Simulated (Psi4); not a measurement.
# Excited-state calculation of CO

- system: CO
- method: TDA (wB97X)/def2-TZVP, RKS (Psi4 1.11)

The geometry comes from this level: PBE0-D4/def2-TZVP.

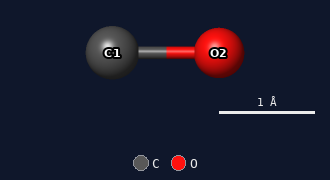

**Figure 1.** The structure (ball-and-stick view, seen on its broad side; atoms are numbered from 1 in the order of the input). Bond lengths as drawn: C–O 1.12 Å.

## Input (run.py)
```python
import psi4

psi4.set_memory('1600 MB')
psi4.set_num_threads(1)
psi4.core.set_output_file('co.out', False)

molecule = psi4.geometry("""
C      0.479900    -0.155100     0.247200
O     -0.479900     0.155100    -0.247200
symmetry c1
""")

options = {'basis': 'def2-TZVP', 'reference': 'rks', 'puream': True, 'scf_type': 'pk', 'dft_radial_points': 99, 'dft_spherical_points': 590, 'save_jk': True}
psi4.set_options(options)

from psi4.driver.procrouting.response.scf_response import tdscf_excitations
E, wfn = psi4.energy("wb97x", molecule=molecule, return_wfn=True)
states = tdscf_excitations(wfn, states=4, tda=True)
for k, s in enumerate(states, 1):
    print(f"root {k}: {s['EXCITATION ENERGY'] * 27.211386:.4f} eV  f = {s['OSCILLATOR STRENGTH (LEN)']:.4f}  {s['SYMMETRY']}")
print(f'total energy {E:.8f} hartree = {E * 27.211386:.5f} eV')
for k, v in sorted(psi4.core.scalar_variables().items()):
    print(f'{k:45s} {v:18.10f}')
```

Machine: 1 thread of AMD EPYC (Zen 3), 24 GiB of memory available, shared host.

Run as:
```bash
python run.py
```

## Log
```
=> Loading Basis Set <=

    Name: DEF2-TZVP
    Role: ORBITAL
    Keyword: BASIS

         ---------------------------------------------------------
                                   SCF
                              RKS Reference
                        1 Threads,   1525 MiB Core
         ---------------------------------------------------------

  ==> Geometry <==

    Molecular point group: c1
    Full point group: C_inf_v

    Geometry (in Angstrom), charge = 0, multiplicity = 1:

       Center              X                  Y                   Z               Mass
    ------------   -----------------  -----------------  -----------------  -----------------
         C           -0.000000000000    -0.000000000000     0.641815696848    12.000000000000
         O            0.000000000000     0.000000000000    -0.481514815512    15.994914619570

  Running in c1 symmetry.

  Rotational constants: A = ************  B =      1.94849  C =      1.94849 [cm^-1]
  Rotational constants: A = ************  B =  58414.15024  C =  58414.15024 [MHz]
  Nuclear repulsion =   22.611783293223233

  Charge       = 0
  Multiplicity = 1
  Electrons    = 14
  Nalpha       = 7
  Nbeta        = 7

  ==> Algorithm <==

  SCF Algorithm Type is PK.
  DIIS enabled.
  MOM disabled.
  Fractional occupation disabled.
  Guess Type is SAD.
  Energy threshold   = 1.00e-06
  Density threshold  = 1.00e-06
  Integral threshold = 1.00e-12

  ==> Primary Basis <==

  Basis Set: DEF2-TZVP
    Blend: DEF2-TZVP
    Number of shells: 22
    Number of basis functions: 62
    Number of Cartesian functions: 72
    Spherical Harmonics?: true
    Max angular momentum: 3

  ==> DFT Potential <==

   => LibXC <=

    Version 7.1.2

   => Composite Functional: WB97X <=

    wB97X Hyb-GGA Exchange-Correlation Functional

    Deriv               =              1
    GGA                 =           TRUE
    Meta                =          FALSE

    Exchange Hybrid     =           TRUE
    MP2 Hybrid          =          FALSE

   => Exchange-Correlation Functionals <=

    1.0000   wB97X range-separated functional

   => Exact (HF) Exchange <=

    0.8423            HF,LR [omega = 0.3000]
    0.1577               HF

   => LibXC Density Thresholds  <==

    XC_HYB_GGA_XC_WB97X:  1.00E-14

   => Molecular Quadrature <=

    Radial Scheme          =       TREUTLER
    Pruning Scheme         =           NONE
    Nuclear Scheme         =       TREUTLER

    Blocking Scheme        =         OCTREE
    BS radius alpha        =              1
    Pruning alpha          =              1
    Radial Points          =             99
    Spherical Points       =            590
    Total Points           =         112654
    Total Blocks           =            920
    Max Points             =            256
    Max Functions          =             62
    Weights Tolerance      =       1.00E-15

  ==> Integral Setup <==

  Using in-core PK algorithm.
   Calculation information:
      Number of atoms:                   2
      Number of AO shells:              22
      Number of primitives:             40
      Number of atomic orbitals:        72
      Number of basis functions:        62

      Integral cutoff                 1.00e-12
      Number of threads:                 1

  Performing in-core PK
  Using 5724243 doubles for integral storage.
  We computed 31876 shell quartets total.
  Whereas there are 32131 unique shell quartets.

  Computing range-separated integrals for PK
  We computed 31876 wK shell quartets total.
  Whereas there are 32131 wK unique shell quartets.

  ==> DiskJK: Disk-Based J/K Matrices <==

    J tasked:                  Yes
    K tasked:                  Yes
    wK tasked:                 Yes
    Omega:               3.000E-01
    Memory [MiB]:              955
    Schwarz Cutoff:          1E-12

  Cached 100.0% of DFT collocation blocks in 0.184 [GiB].

  Minimum eigenvalue in the overlap matrix is 1.1769059533E-03.
  Reciprocal condition number of the overlap matrix is 2.4931972525E-04.
    Using symmetric orthogonalization.

  ==> Pre-Iterations <==

  SCF Guess: Superposition of Atomic Densities via on-the-fly atomic UHF (no occupation information).

   -------------------------
    Irrep   Nso     Nmo
   -------------------------
     A         62      62
   -------------------------
    Total      62      62
   -------------------------

  ==> Iterations <==

                        Total Energy        Delta E     RMS |[F,P]|

   @RKS iter SAD:  -112.59694910835123   -1.12597e+02   0.00000e+00
   @RKS iter   1:  -113.29390554887392   -6.96956e-01   5.64704e-03 ADIIS/DIIS
   @RKS iter   2:  -113.27725909177389    1.66465e-02   6.69999e-03 ADIIS/DIIS
   @RKS iter   3:  -113.33047489821551   -5.32158e-02   8.46072e-04 ADIIS/DIIS
   @RKS iter   4:  -113.33154862844511   -1.07373e-03   9.99188e-05 DIIS
   @RKS iter   5:  -113.33156582307242   -1.71946e-05   1.62834e-05 DIIS
   @RKS iter   6:  -113.33156651461616   -6.91544e-07   3.01171e-06 DIIS
   @RKS iter   7:  -113.33156655546246   -4.08463e-08   4.05448e-07 DIIS
  Energy and wave function converged.

  ==> Post-Iterations <==

   Electrons on quadrature grid:
      Ntotal   =   14.0000000162 ; deviation = 1.620e-08

    Orbital Energies [Eh]
    ---------------------

    Doubly Occupied:

       1A    -19.301915     2A    -10.374355     3A     -1.295630
       4A     -0.695133     5A     -0.592786     6A     -0.592786
       7A     -0.492316

    Virtual:

       8A      0.066578     9A      0.066578    10A      0.203525
      11A      0.271059    12A      0.308522    13A      0.308522
      14A      0.465317    15A      0.580070    16A      0.580070
      17A      0.686942    18A      0.733926    19A      0.733926
      20A      0.792703    21A      0.957432    22A      0.957432
      23A      1.287067    24A      1.385388    25A      1.480409
      26A      1.480409    27A      1.499977    28A      1.611255
      29A      1.611255    30A      1.995885    31A      1.995885
      32A      2.288492    33A      2.693592    34A      2.693592
      35A      2.743247    36A      2.743247    37A      2.917638
      38A      2.917638    39A      2.956257    40A      3.034967
      41A      3.034967    42A      3.091313    43A      3.091313
      44A      3.182331    45A      3.741870    46A      3.741870
      47A      3.926470    48A      4.301466    49A      5.180899
      50A      5.180899    51A      5.584036    52A      5.584037
      53A      6.288974    54A      6.288974    55A      6.321707
      56A      6.321707    57A      6.588147    58A      6.759481
      59A      6.759481    60A      7.137576    61A     21.898087
      62A     43.499253

    Final Occupation by Irrep:
              A
    DOCC [     7 ]
    NA   [     7 ]
    NB   [     7 ]

  @RKS Final Energy:  -113.33156655546246

   => Energetics <=

    Nuclear Repulsion Energy =             22.6117832932232332
    One-Electron Energy =                -198.5465559687748112
    Two-Electron Energy =                  72.5091877792971360
    DFT Exchange-Correlation Energy =      -9.9059816592080079
    Empirical Dispersion Energy =           0.0000000000000000
    VV10 Nonlocal Energy =                  0.0000000000000000
    Total Energy =                       -113.3315665554624587

Computation Completed

Properties will be evaluated at   0.000000,   0.000000,   0.000000 [a0]

Properties computed using the SCF density matrix

 Multipole Moments:

 ------------------------------------------------------------------------------------
     Multipole            Electronic (a.u.)      Nuclear  (a.u.)        Total (a.u.)
 ------------------------------------------------------------------------------------

 L = 1.  Multiply by 2.5417464519 to convert [e a0] to [Debye]
 Dipole X            :          0.0000000            0.0000000            0.0000000
 Dipole Y            :         -0.0000000            0.0000000           -0.0000000
 Dipole Z            :         -0.0411382           -0.0023137           -0.0434519
 Magnitude           :                                                    0.0434519

 ------------------------------------------------------------------------------------

	total time  =          3 seconds =       0.05 minutes

******************************************************************************************
**********                               WARNING                                **********
**********       The names of excited state variables changed between 1.5       **********
**********     and 1.6. For a quick solution, remove the symmetry specifier     **********
**********   from the variable name. For full details, see 'Notes on Psivars'   **********
**********                        in the documentation.                         **********
******************************************************************************************

         ---------------------------------------------------------
                         TDSCF excitation energies
         ---------------------------------------------------------

  ==> Options <==

     Residual threshold  : 1.0000e-04
     Initial guess       : denominators
     Reference           : RHF
     Solver type         : TDA (Davidson)

  ==> Requested Excitations <==

      4 singlet states with A symmetry

  ==> Seeking the lowest 4 singlet states with A symmetry

                         Generalized Davidson Solver

  ==> Options <==

    Max number of iterations        = 60
    Eigenvector tolerance           = 1.0000e-04
    Max number of expansion vectors = 800

  => Iterations <=
                           Max[D[value]]     Max[|R|]   # vectors
  DavidsonSolver iter   1:   3.82921e-01  1.01981e-01     16
  DavidsonSolver iter   2:   7.71420e-03  1.73893e-02     20
  DavidsonSolver iter   3:   1.29182e-04  3.33387e-03     24
  DavidsonSolver iter   4:   5.73048e-06  2.98880e-04     28
  DavidsonSolver iter   5:   4.43403e-08  9.65796e-05     31      Converged

******************************************************************************************
**********                               WARNING                                **********
**********  Length-gauge rotatory strengths are **NOT** gauge-origin invariant  **********
******************************************************************************************

                                    Excitation Energy         Total Energy        Oscillator Strength             Rotatory Strength
     #   Sym: GS->ES (Trans)        au              eV              au          au (length)    au (velocity)    au (length)    au (velocity)
    ---- -------------------- --------------- --------------- --------------- --------------- --------------- --------------- ---------------
     1        A->A (1 A)       0.32420         8.82187        -113.00737       0.1154          0.0220         -0.0000         -0.0000
     2        A->A (1 A)       0.32420         8.82187        -113.00737       0.1154          0.0220         -0.0000         -0.0000
     3        A->A (1 A)       0.36478         9.92614        -112.96679       0.0000          0.0000         -0.0000         -0.0000
     4        A->A (1 A)       0.37786         10.28203       -112.95371       0.0000          0.0000          0.0000         -0.0000

Contributing excitations
Only contributions with abs(coeff) > 1.00e-01 will be printed:

Excited State    1 (1 A):   0.32420 au   140.54 nm f = 0.1154
  Sums of squares: Xssq =  1.000000e+00
      4a  ->   8a    -0.150955 ( 2.279%)
      7a  ->   8a     0.981687 (96.371%)

Excited State    2 (1 A):   0.32420 au   140.54 nm f = 0.1154
  Sums of squares: Xssq =  1.000000e+00
      4a  ->   9a    -0.150955 ( 2.279%)
      7a  ->   9a     0.981687 (96.371%)

Excited State    3 (1 A):   0.36478 au   124.91 nm f = 0.0000
  Sums of squares: Xssq =  1.000000e+00
      5a  ->   9a    -0.697643 (48.671%)
      6a  ->   8a     0.697643 (48.671%)

Excited State    4 (1 A):   0.37786 au   120.58 nm f = 0.0000
  Sums of squares: Xssq =  1.000000e+00
      5a  ->   9a     0.698106 (48.735%)
      6a  ->   8a     0.698106 (48.735%)

******************************************************************************************
**********                               WARNING                                **********
**********       The names of excited state variables changed between 1.5       **********
**********     and 1.6. For a quick solution, remove the symmetry specifier     **********
**********   from the variable name. For full details, see 'Notes on Psivars'   **********
**********                        in the documentation.                         **********
******************************************************************************************
```

## Standard output
```
root 1: 8.8219 eV  f = 0.1154  A
root 2: 8.8219 eV  f = 0.1154  A
root 3: 9.9261 eV  f = 0.0000  A
root 4: 10.2820 eV  f = 0.0000  A
total energy -113.33156656 hartree = -3083.90900 eV
CURRENT ENERGY                                   -113.3315665555
CURRENT REFERENCE ENERGY                         -113.3315665555
DD SOLVATION ENERGY                                 0.0000000000
DFT FUNCTIONAL TOTAL ENERGY                      -113.3315665555
DFT TOTAL ENERGY                                 -113.3315665555
DFT VV10 ENERGY                                     0.0000000000
DFT XC ENERGY                                      -9.9059816592
GRID ELECTRONS ALPHA                                7.0000000081
GRID ELECTRONS BETA                                 7.0000000081
GRID ELECTRONS TOTAL                               14.0000000162
NUCLEAR REPULSION ENERGY                           22.6117832932
ONE-ELECTRON ENERGY                              -198.5465559688
PCM POLARIZATION ENERGY                             0.0000000000
PE ENERGY                                           0.0000000000
SCF ITERATION ENERGY                             -113.3315665555
SCF ITERATIONS                                      7.0000000000
SCF TOTAL ENERGY                                 -113.3315665555
TWO-ELECTRON ENERGY                                72.5091877793
XC GRID RADIAL POINTS                              99.0000000000
XC GRID SPHERICAL POINTS                          590.0000000000
XC GRID TOTAL POINTS                           112654.0000000000
```

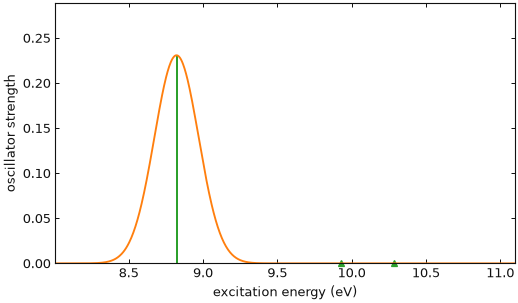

**Figure 2.** Computed excitations as sticks (degenerate states added up, dark ones marked on the axis), with a Gaussian envelope of 0.35 eV full width at half maximum, scaled to the tallest. Of the 4 states the lowest lies at 8.82 eV (f = 0.115); the strongest line is at 8.82 eV, or 141 nm (f = 0.231, summed over 2 states that lie within 0.004 eV).

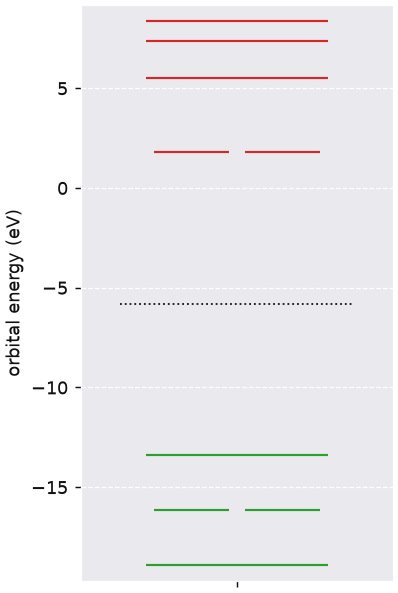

**Figure 3.** Orbital energies near the frontier; the dotted line parts filled from empty levels, and levels within 0.02 eV of each other stand side by side. Highest filled −13.40 eV, lowest empty 1.81 eV, 15.21 eV apart.

## Summary

| quantity | value |
| --- | --- |
| outcome | converged |
| total energy | −113.331567 hartree |
| basis functions | 62 |
| HOMO | −13.40 eV |
| LUMO | 1.81 eV |
| dipole moment | 0.11 D |
| lowest excitation | 8.82 eV |
| wall time | 11 s |
| peak memory | 0.45 GiB |
